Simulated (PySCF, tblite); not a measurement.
# C₆H₁₄BP: geometry, infrared bands and NMR shifts

Wanted: the infrared bands and NMR shifts of C₆H₁₄BP (`C=C(CCC)B(C)P`), by calculation.

The runs use tblite 0.8.0 and PySCF 2.14.0, with density-fitted response routines of our own; the level of theory stands in each step. All values are computed, except where a source is named. Atoms are numbered from 0 throughout.

### Step 1. Starting geometry

22 atoms, charge 0, multiplicity 1; geometry from: force field or distance geometry start.

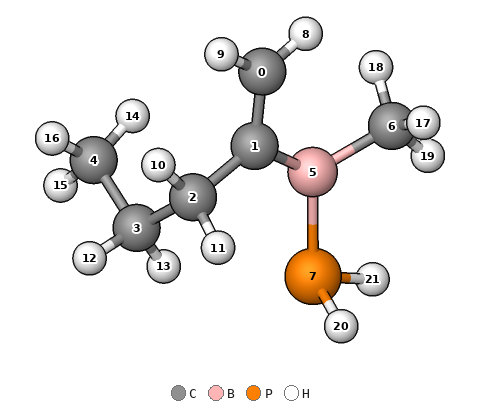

The starting geometry (carbon grey, boron pink, phosphorus orange, hydrogen white), atoms numbered; sticks join atoms by distance.

### Step 2. Optimising the geometry with GFN2-xTB

The job: settings as JSON, then the geometry in Å.

```
{"job": {"kind": "relax", "xc": "GFN2-xTB", "basis": "xTB"}, "charge": 0, "multiplicity": 1}
C     -0.456400    -1.903200     0.624000
C     -0.325400    -0.561600     0.448200
C      0.537500     0.246300     1.373500
C      1.659800     0.970200     0.692600
C      2.595100    -0.048800     0.035600
B     -1.109200     0.038500    -0.753100
C     -2.351100    -0.753200    -1.379100
P     -1.089600     1.937300    -1.168500
H     -1.064300    -2.503300    -0.018200
H      0.091300    -2.309700     1.487100
H      1.003300    -0.412100     2.144700
H     -0.055500     0.997100     1.949100
H      2.295600     1.411800     1.527500
H      1.306000     1.735600    -0.000400
H      2.069300    -0.754500    -0.608700
H      3.299600     0.546000    -0.594000
H      3.166800    -0.523300     0.853600
H     -3.076000    -0.990100    -0.566300
H     -1.943300    -1.683500    -1.817000
H     -2.839000    -0.138100    -2.145500
H     -1.841700     2.586200    -0.093000
H     -1.883100     2.132000    -2.378400
```

Command:

```console
$ OMP_NUM_THREADS=1 python probes_run.py task.json out
```

One launch serves the whole session: the jobs run in the order shown.

Standard output:

```text
step      E/eV     max force
  0    -643.53758    2.008
  1    -643.81579    1.527
  2    -644.04841    1.080
  3    -644.21149    0.936
  4    -644.28329    0.551
  5    -644.31565    0.370
  6    -644.34057    0.341
  7    -644.35495    0.281
  8    -644.36474    0.184
  9    -644.37142    0.174
 10    -644.37701    0.184
 11    -644.38196    0.203
 12    -644.38653    0.177
 13    -644.39093    0.149
 14    -644.39567    0.177
 15    -644.40030    0.142
 16    -644.40405    0.122
 17    -644.40695    0.137
 18    -644.40979    0.149
 19    -644.41377    0.170
 20    -644.41942    0.173
 21    -644.42551    0.185
 22    -644.43090    0.162
 23    -644.43646    0.166
 24    -644.44263    0.195
 25    -644.44993    0.216
 26    -644.45799    0.213
 27    -644.46627    0.180
 28    -644.47482    0.185
 29    -644.48442    0.219
 30    -644.49434    0.241
 31    -644.49300    0.622
 32    -644.50272    0.272
 33    -644.51085    0.127
 34    -644.51472    0.118
 35    -644.52456    0.142
 36    -644.52637    0.118
 37    -644.52930    0.086
 38    -644.53076    0.089
 39    -644.53268    0.095
 40    -644.53403    0.091
 41    -644.53517    0.077
 42    -644.53605    0.055
 43    -644.53685    0.050
 44    -644.53756    0.056
 45    -644.53816    0.055
 46    -644.53865    0.060
 47    -644.53905    0.047
 48    -644.53944    0.044
 49    -644.53984    0.050
 50    -644.54024    0.056
 51    -644.54064    0.061
 52    -644.54105    0.050
 53    -644.54147    0.045
 54    -644.54188    0.044
 55    -644.54222    0.053
 56    -644.54254    0.043
 57    -644.54291    0.048
 58    -644.54333    0.046
 59    -644.54372    0.042
 60    -644.54403    0.045
 61    -644.54434    0.038
 62    -644.54475    0.050
 63    -644.54527    0.048
 64    -644.54583    0.055
 65    -644.54643    0.056
 66    -644.54717    0.072
 67    -644.54815    0.091
 68    -644.54935    0.076
 69    -644.55058    0.081
 70    -644.55172    0.071
 71    -644.55282    0.077
 72    -644.55385    0.081
 73    -644.55466    0.072
 74    -644.55535    0.060
 75    -644.55604    0.056
 76    -644.55671    0.055
 77    -644.55734    0.052
 78    -644.55794    0.051
 79    -644.55848    0.045
 80    -644.55895    0.052
 81    -644.55931    0.065
 82    -644.55962    0.050
 83    -644.55999    0.040
 84    -644.56069    0.055
 85    -644.56118    0.054
 86    -644.56176    0.055
 87    -644.56222    0.053
 88    -644.56275    0.049
 89    -644.56329    0.062
 90    -644.56366    0.071
 91    -644.56416    0.071
 92    -644.56455    0.046
 93    -644.56550    0.064
 94    -644.56610    0.063
 95    -644.56715    0.062
 96    -644.56785    0.080
 97    -644.56849    0.086
 98    -644.56927    0.074
 99    -644.57010    0.051
100    -644.57060    0.052
101    -644.57102    0.042
102    -644.57136    0.042
103    -644.57181    0.043
104    -644.57219    0.053
105    -644.57259    0.056
106    -644.57299    0.058
107    -644.57355    0.041
108    -644.57409    0.056
109    -644.57461    0.053
110    -644.57519    0.046
111    -644.57558    0.035
112    -644.57588    0.038
113    -644.57617    0.041
114    -644.57652    0.038
115    -644.57691    0.045
116    -644.57733    0.057
117    -644.57778    0.065
118    -644.57827    0.068
119    -644.57875    0.049
120    -644.57919    0.044
121    -644.57968    0.049
122    -644.58048    0.059
123    -644.58151    0.063
124    -644.58248    0.052
125    -644.58324    0.063
126    -644.58382    0.069
127    -644.58447    0.064
128    -644.58536    0.070
129    -644.58634    0.045
130    -644.58679    0.044
131    -644.58738    0.037
132    -644.58781    0.040
133    -644.58824    0.040
134    -644.58853    0.041
135    -644.58878    0.038
136    -644.58907    0.042
137    -644.58946    0.051
138    -644.58986    0.040
139    -644.59009    0.032
140    -644.59032    0.034
141    -644.59064    0.046
142    -644.59116    0.056
143    -644.59183    0.056
144    -644.59244    0.046
145    -644.59285    0.040
146    -644.59312    0.033
147    -644.59336    0.033
148    -644.59356    0.028
149    -644.59371    0.031
150    -644.59381    0.021
151    -644.59389    0.023
152    -644.59398    0.024
153    -644.59409    0.028
154    -644.59422    0.026
155    -644.59433    0.029
156    -644.59443    0.029
157    -644.59452    0.023
158    -644.59461    0.021
159    -644.59469    0.017
160    -644.59476    0.017
161    -644.59484    0.020
162    -644.59492    0.020
163    -644.59500    0.029
164    -644.59510    0.029
165    -644.59522    0.022
166    -644.59535    0.023
167    -644.59549    0.024
168    -644.59562    0.023
169    -644.59577    0.025
170    -644.59592    0.026
171    -644.59607    0.030
172    -644.59619    0.026
173    -644.59629    0.017
174    -644.59638    0.022
175    -644.59646    0.018
176    -644.59651    0.014
177    -644.59654    0.014
178    -644.59656    0.012
179    -644.59659    0.014
180    -644.59661    0.011
181    -644.59663    0.011
182    -644.59667    0.017
183    -644.59671    0.025
184    -644.59678    0.027
185    -644.59685    0.025
186    -644.59693    0.026
187    -644.59701    0.024
188    -644.59710    0.033
189    -644.59718    0.029
190    -644.59723    0.018
191    -644.59727    0.013
192    -644.59730    0.016
193    -644.59733    0.020
194    -644.59736    0.019
195    -644.59739    0.014
196    -644.59743    0.014
197    -644.59746    0.015
198    -644.59750    0.016
199    -644.59753    0.013
200    -644.59756    0.011
201    -644.59758    0.010
```

Relaxation path: (not every step is listed)

```
step  energy from step 0 (eV)  largest force (eV/Å)
   0                   0.0000                2.0083
   1                  -0.2782                1.5270
   2                  -0.5108                1.0801
   3                  -0.6739                0.9359
   4                  -0.7457                0.5515
   5                  -0.7781                0.3705
   6                  -0.8030                0.3414
   7                  -0.8174                0.2805
   8                  -0.8272                0.1836
  26                  -0.9204                0.2134
  44                  -1.0000                0.0564
  62                  -1.0072                0.0503
  80                  -1.0214                0.0520
  98                  -1.0317                0.0735
 116                  -1.0397                0.0570
 134                  -1.0509                0.0412
 152                  -1.0564                0.0236
 170                  -1.0583                0.0260
 188                  -1.0595                0.0326
 196                  -1.0598                0.0139
 197                  -1.0599                0.0152
 198                  -1.0599                0.0157
 199                  -1.0599                0.0132
 200                  -1.0600                0.0114
 201                  -1.0600                0.0099
```

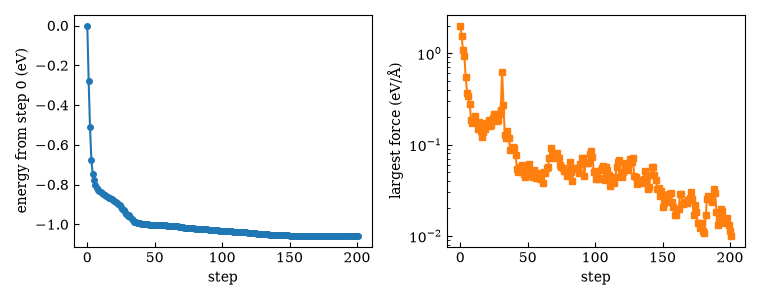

Energy and force, step by step.

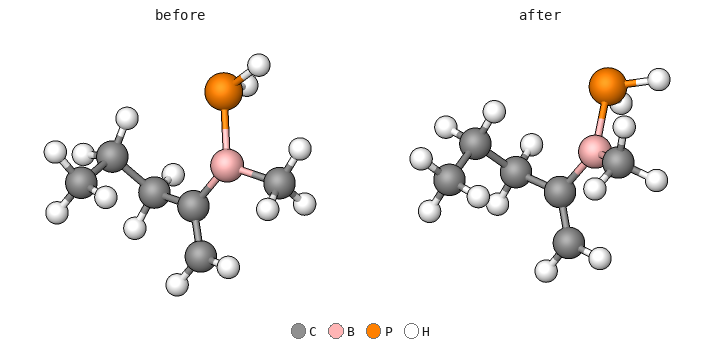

Before and after, at one scale.

Close pairs (by a distance rule), those that changed most:

```
  bond  before (Å)  after (Å)  change (Å)
P7–H20       1.464      1.383      -0.081
P7–H21       1.460      1.383      -0.077
 B5–P7       1.944      1.892      -0.052
C3–H12       1.139      1.092      -0.046
 C2–C3       1.499      1.532      +0.033
C4–H15       1.116      1.088      -0.029
 C0–C1       1.359      1.335      -0.025
C2–H10       1.116      1.092      -0.023
```

The final coordinates are the input of the step that follows.

### Step 3. Harmonic vibrations with GFN2-xTB

The job: settings as JSON, then the geometry in Å.

```
{"job": {"kind": "ir", "xc": "GFN2-xTB", "basis": "xTB"}, "charge": 0, "multiplicity": 1}
C     -0.634337    -1.642760     1.055983
C     -0.431929    -0.397341     0.621356
C      0.582666     0.481794     1.308810
C      1.715027     0.870962     0.353478
C      2.508683    -0.343576    -0.110434
B     -1.254303     0.203322    -0.556328
C     -1.669087    -0.665011    -1.808115
P     -1.701138     2.041715    -0.535281
H     -1.350858    -2.298217     0.589159
H     -0.111172    -2.047843     1.909259
H      0.999194    -0.026516     2.181531
H      0.087584     1.398012     1.647944
H      2.383487     1.571461     0.859044
H      1.285930     1.382377    -0.512883
H      1.856910    -1.051239    -0.617995
H      3.299213    -0.047450    -0.796297
H      2.964095    -0.847003     0.739998
H     -2.652014    -1.104246    -1.629511
H     -0.991088    -1.491990    -2.007982
H     -1.762127    -0.072755    -2.718054
H     -2.182097     2.141777     0.757927
H     -2.953050     1.963912    -1.117821
```

Standard output:

```text
mode    cm-1     km/mol
  1      38.2      0.73
  2      46.6      0.55
  3      64.6      0.83
  4     103.8      0.29
  5     126.8      0.56
  6     158.6      0.76
  7     212.5      4.72
  8     218.3      0.69
  9     229.1      0.45
 10     288.4      3.67
 11     356.6      7.60
 12     386.1      2.87
 13     407.5      0.78
 14     524.9      3.41
 15     543.4     26.04
 16     633.6     35.95
 17     685.6      0.59
 18     728.1      7.84
 19     783.2      4.03
 20     809.1     76.90
 21     830.8      5.39
 22     903.2     13.16
 23     911.6     10.56
 24     917.9      1.82
 25     965.2      1.20
 26    1022.6    132.80
 27    1040.7     19.52
 28    1088.3      4.54
 29    1095.7     42.15
 30    1123.8      6.22
 31    1138.3     29.86
 32    1204.4      3.73
 33    1248.8      4.36
 34    1265.4     17.30
 35    1320.8      1.12
 36    1344.8      2.93
 37    1384.3     24.48
 38    1413.9      3.05
 39    1419.1      1.02
 40    1470.3      1.62
 41    1481.4      1.13
 42    1487.4      0.35
 43    1490.3      1.32
 44    1502.9      2.09
 45    1506.6      1.65
 46    1646.6     12.33
 47    2302.3    103.22
 48    2390.6    161.03
 49    2930.8     43.77
 50    2953.8     26.46
 51    2969.9     70.95
 52    2975.3     43.94
 53    2985.4     19.21
 54    3011.0     25.58
 55    3028.3     33.97
 56    3028.7     38.43
 57    3033.7     49.37
 58    3039.1     25.64
 59    3073.2     42.47
 60    3109.3     40.06
```

Which atoms move in the most intense modes:

```
cm⁻¹  km/mol                       atoms
 809    76.9  H17 32 %, B5 21 %, C6 14 %
1023   132.8  B5 48 %, H18 19 %, C6 14 %
2302   103.2          H20 54 %, H21 44 %
2391   161.0          H21 53 %, H20 43 %
2931    43.8                    H11 90 %
2970    71.0          H10 80 %, H13 12 %
2975    43.9                    H12 83 %
3034    49.4          H15 61 %, H14 27 %
```

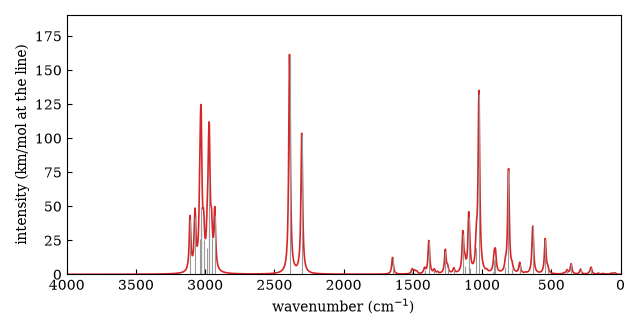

The infrared spectrum from these modes, unscaled. Lines are broadened to a width of 14 cm⁻¹ (Lorentzian).

### Step 4. Nuclear shieldings: PBE0/pcSseg-1

Settings changed since step 3:

```diff
@@ -1,2 +1,2 @@
-{"job": {"kind": "ir", "xc": "GFN2-xTB", "basis": "xTB"}, "charge": 0, "multiplicity": 1}
+{"job": {"kind": "nmr", "xc": "PBE0", "basis": "pcSseg-1"}, "charge": 0, "multiplicity": 1}
 C     -0.634337    -1.642760     1.055983
```

Level: GIAO PBE0/pcSseg-1 NMR shielding, non-relativistic, gas phase.

Standard output:

```text
coarse grid: 17912 points
cycle   1  E = -602.6296167463  dE =  6.393e-01  |g| = 4.888e-01  |ddm| = 4.018e+00
cycle   2  E = -602.6123039737  dE =  1.731e-02  |g| = 5.565e-01  |ddm| = 1.023e+00
cycle   3  E = -602.6958742860  dE = -8.357e-02  |g| = 7.603e-02  |ddm| = 6.335e-01
cycle   4  E = -602.6969806254  dE = -1.106e-03  |g| = 4.113e-02  |ddm| = 1.052e-01
cycle   5  E = -602.6973937940  dE = -4.132e-04  |g| = 9.317e-03  |ddm| = 4.088e-02
cycle   6  E = -602.6974182875  dE = -2.449e-05  |g| = 2.120e-03  |ddm| = 1.470e-02
cycle   7  E = -602.6974192990  dE = -1.012e-06  |g| = 4.789e-04  |ddm| = 2.792e-03
final grid: 165592 points
cycle   8  E = -602.7446597098  dE = -5.515e-05  |g| = 9.299e-03  |ddm| = 4.521e-02
cycle   9  E = -602.7446506654  dE =  9.044e-06  |g| = 1.093e-02  |ddm| = 1.896e-02
cycle  10  E = -602.7446825751  dE = -3.191e-05  |g| = 9.008e-04  |ddm| = 1.132e-02
cycle  11  E = -602.7446827517  dE = -1.766e-07  |g| = 4.058e-04  |ddm| = 1.305e-03
cycle  12  E = -602.7446827936  dE = -4.194e-08  |g| = 8.837e-05  |ddm| = 4.313e-04
cycle  13  E = -602.7446827957  dE = -2.081e-09  |g| = 2.465e-05  |ddm| = 1.353e-04
cycle  14  E = -602.7446827959  dE = -1.601e-10  |g| = 4.794e-06  |ddm| = 2.975e-05
converged SCF energy = -602.7446827959

GIAO shielding tensors (ppm)
atom      isotropic    diamagn.    paramagn.     s11        s22        s33       span
  0 C       56.604     254.999    -198.394    -43.417     61.695    151.535    194.952
  1 C       17.296     261.605    -244.309    -98.960    -11.016    161.865    260.825
  2 C      140.671     248.414    -107.743    131.215    136.018    154.779     23.564
  3 C      160.150     249.471     -89.321    153.154    159.616    167.679     14.524
  4 C      172.302     248.341     -76.039    160.555    171.771    184.579     24.025
  5 B       10.489     193.770    -183.281    -66.910    -23.043    121.418    188.328
  6 C      171.273     252.595     -81.323    151.726    175.241    186.850     35.124
  7 P      519.702     968.441    -448.740    458.220    491.778    609.107    150.887
  8 H       26.138      33.066      -6.927     23.323     25.204     29.889      6.566
  9 H       25.979      32.622      -6.643     22.717     25.458     29.761      7.045
 10 H       29.791      33.585      -3.794     26.773     28.553     34.047      7.274
 11 H       28.679      32.795      -4.116     25.224     27.870     32.944      7.720
 12 H       30.140      30.636      -0.496     25.286     28.479     36.655     11.369
 13 H       30.383      32.694      -2.311     25.231     30.022     35.897     10.666
 14 H       30.694      32.186      -1.492     25.621     31.414     35.047      9.426
 15 H       30.756      29.000       1.755     26.274     27.793     38.200     11.927
 16 H       31.228      30.373       0.855     27.318     28.662     37.703     10.385
 17 H       30.622      29.929       0.693     26.598     28.800     36.468      9.870
 18 H       30.413      32.671      -2.258     26.517     29.550     35.173      8.656
 19 H       30.228      30.699      -0.471     26.381     30.050     34.253      7.872
 20 H       29.112      30.618      -1.506     23.974     28.058     35.305     11.331
 21 H       29.425      30.288      -0.863     24.423     27.655     36.196     11.773
```

Run time: 2.7 min. Hardware: 1 thread of Intel Xeon at 2.50GHz, shared host; peak memory 0.99 GiB.

Shifts follow as δ = σ(reference) − σ, with reference shieldings (ppm) from runs at the same level and on the same kind of geometry: ¹H TMS 31.72, ¹³C TMS 186.9, ³¹P H3PO4 318.4, ¹¹B BF3·OEt2 100.1. The references are single molecules in the gas phase, so shifts against H2O, NH3, PH3, H3PO4 or CFCl3 are not on the usual liquid scales and can be off by tens of ppm. Atoms listed in one row are averaged.

```
        atoms                              environment  σ (ppm)  δ (ppm)  δ scaled to CDCl3
           C1          fully substituted alkene carbon     17.3    169.6              163.6
           C0                     terminal =CH2 carbon     56.6    130.3              125.3
           C2                          allylic sp3 CH2    140.7     46.3               43.2
           C3                                  sp3 CH2    160.2     26.8               24.2
           C6                methyl carbon bonded to B    171.3     15.7               13.4
           C4                            methyl carbon    172.3     14.6               12.4
           H9       hydrogen on a terminal =CH2 carbon    25.98     5.74               5.52
           H8       hydrogen on a terminal =CH2 carbon    26.14     5.58               5.36
     H10, H11           hydrogen on an allylic sp3 CH2    29.24     2.48               2.44
     H20, H21     hydrogen on a phosphorus bonded to B    29.27     2.45                  –
     H12, H13                   hydrogen on an sp3 CH2    30.26     1.46               1.48
H17, H18, H19  hydrogen on a methyl carbon bonded to B    30.42     1.30               1.33
H14, H15, H16              hydrogen on a methyl carbon    30.89     0.82               0.88
           B5                   boron bonded to 2 C, P     10.5     89.6                  –
           P7              phosphorus bonded to B, 2 H    519.7   -201.3                  –
```

The scaled column applies a straight-line fit of computed shieldings to shifts measured in CDCl3 (root-mean-square error 0.16 ppm for H, 1.9 ppm for C).

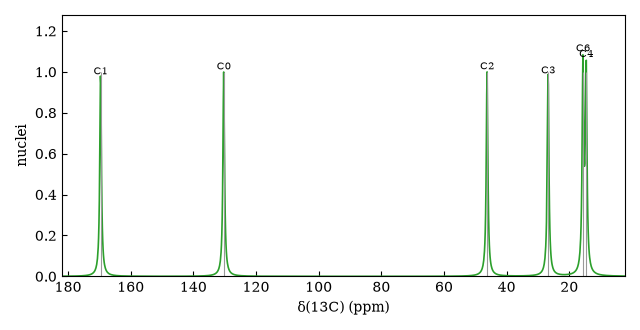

¹³C lines at the computed shifts, without couplings. Lines are broadened to a width of 0.62 ppm (Lorentzian).

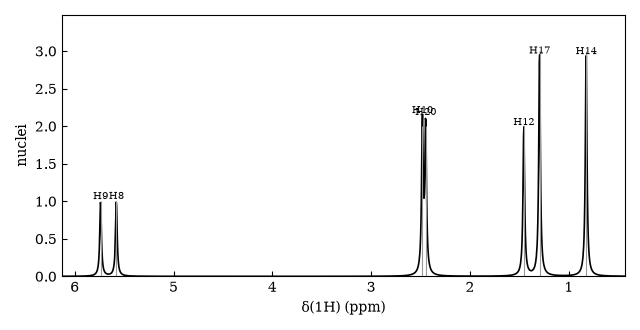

¹H lines at the computed shifts, without couplings. Lines are broadened to a width of 0.02 ppm (Lorentzian).

The run also stored atomic charges by several schemes (e):

```
atoms  Mulliken    IAO  Hirshfeld  ESP fit
   C0     -0.08  -0.28      -0.08    -0.49
   C1     -0.49  -0.10      -0.06    -0.07
   C2     -0.14  -0.25      -0.07    -0.39
   C3     -0.29  -0.24      -0.07     0.32
   C4     -0.27  -0.42      -0.12    -0.23
   B5      0.29   0.09       0.13     0.47
   C6     -0.50  -0.57      -0.20    -0.58
   P7     -0.09   0.08       0.01    -0.39
```

Hirshfeld charges:

C0 -0.08; C1 -0.06; C2 -0.07; C3 -0.07; C4 -0.12; B5 0.13; C6 -0.20; P7 0.01; H8 0.04; H9 0.04; H10 0.04; H11 0.03; H12 0.04; H13 0.03; H14 0.03; H15 0.04; H16 0.04; H17 0.05; H18 0.04; H19 0.04; H20 -0.01; H21 -0.01

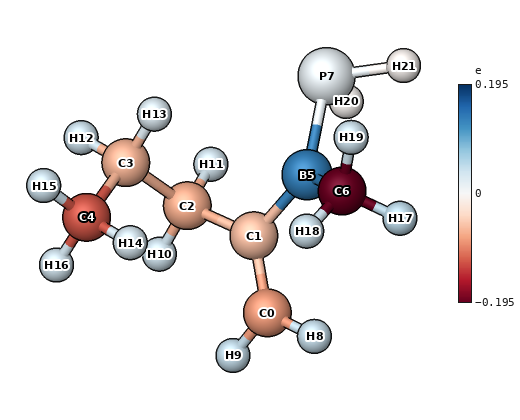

Hirshfeld charges, as colours on the atoms.

Mayer bond orders: C0–C1 1.95, C1–C2 1.04, C2–C3 1.03, C3–C4 1.05, C1–B5 0.94, B5–C6 1.07, B5–P7 1.17.

The fields below are evaluated on a grid from the run's orbitals.

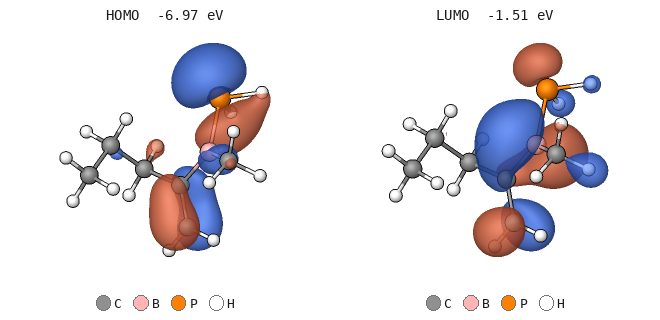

Frontier orbitals at PBE0/pcSseg-1; each surface holds 70 % of the orbital's density, blue and red mark the sign.

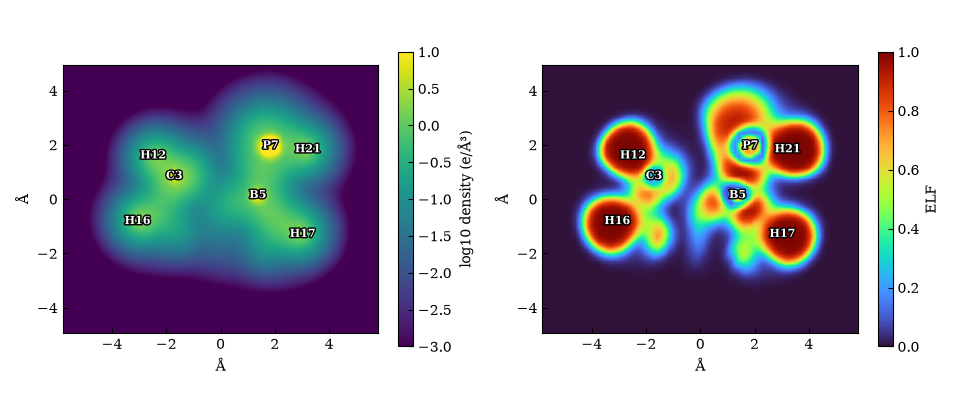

Density (left) and ELF (right) in a plane through or near 7 of the atoms.

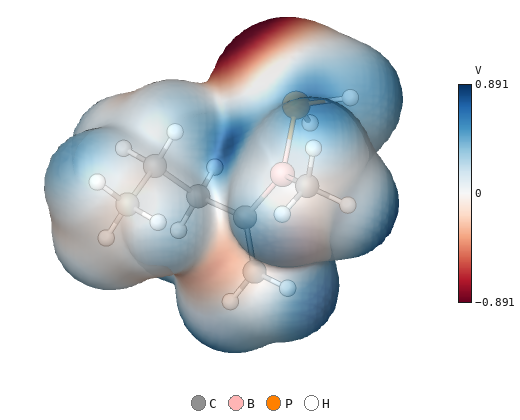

Electrostatic potential on the surface of density 0.002 e/bohr³; red is low, blue high. It runs from -0.89 V near P7 to 0.73 V near H17.

### Step 5. Outcome

| quantity | value |
| --- | --- |
| strongest single infrared mode (GFN2-xTB) | 2391 cm⁻¹, 161 km/mol |
| zero-point energy (GFN2-xTB) | 114.9 kcal/mol |
| ¹³C shifts against TMS (PBE0/pcSseg-1) | 169.6, 130.3, 46.3, 26.8, 15.7, 14.6 ppm |
| ¹H shifts against TMS (PBE0/pcSseg-1, means over atoms taken as alike) | 5.74, 5.58, 2.48, 2.45, 1.46, 1.30, 0.82 ppm |
| ¹¹B shifts against BF3·OEt2 (PBE0/pcSseg-1) | 89.6 ppm |
| ³¹P shifts against H3PO4 (PBE0/pcSseg-1) | -201.3 ppm |
| surface potential, least and greatest | -0.89 V and 0.73 V |

What this shows: The optimisation took 201 steps and gained 1.060 eV; among the close pairs (by a distance rule), P7–H20 changed most, from 1.464 to 1.383 Å. All 60 modes are real, so the xTB geometry is a minimum. The strongest single mode, at 2391 cm⁻¹, moves mainly H21 and H20. Unscaled tight-binding wavenumbers are off by several per cent, some by more. Its intensities can rank the bands wrongly. At PBE0/pcSseg-1: The widest tensor belongs to C1: span 261 ppm, with a paramagnetic part of -244 ppm. At PBE0/pcSseg-1, counted by nearest atom on the grid, the HOMO lies on P7 41 %; C0 16 %, the LUMO on B5 41 %; C0 15 %.
